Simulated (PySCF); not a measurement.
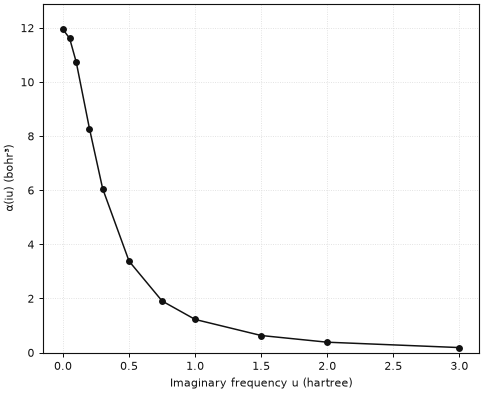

Dipole polarisability at imaginary frequency of an atom or ion with 29 electrons in the configuration [Ar] 3d¹⁰ 4s. Coupled response at the HF level; PySCF, aug-cc-pVDZ-DK, spin-free X2C-1e, unrestricted single determinants, no spin-orbit coupling.

Which species is it, and what does the curve give?

Answer. Ga²⁺ (gallium, Z = 31). The static dipole polarisability is 11.9 bohr³; α(iu) falls to half of it near u = 0.30 hartree. The Casimir–Polder integral gives C₆ = 33.1 hartree bohr⁶ for two such species.
